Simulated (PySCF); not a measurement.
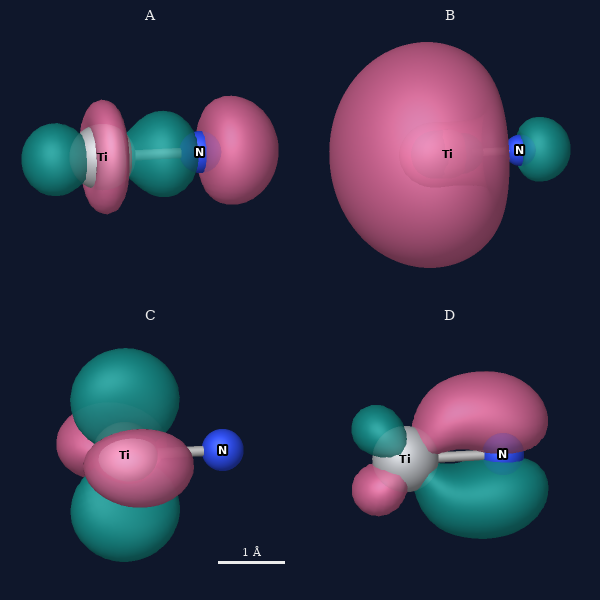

*TiN (doublet). Four frontier α-spin orbitals, each drawn at the value that holds 80 % of its norm (teal and pink are the two phases), in no order; of a degenerate pair one member is drawn.*

Computed with PBE0/def2-TZVP, non-relativistic Hamiltonian with scalar-relativistic core potentials where named, at a bond length of 1.544 Å in PySCF 2.14.0.

Label each orbital by symmetry, say whether it is occupied, and order them by energy.

Orbital D: π, occupied in this spin, −7.86 eV; bonding, with no node between the atoms.
Orbital A: σ, occupied in this spin, −7.39 eV; shared between the atoms (Ti 45 %, N 55 %).
Orbital B: σ, occupied in this spin, −4.92 eV; mainly on Ti (85 %).
Orbital C: δ, empty in this spin, −2.41 eV; almost wholly on Ti.
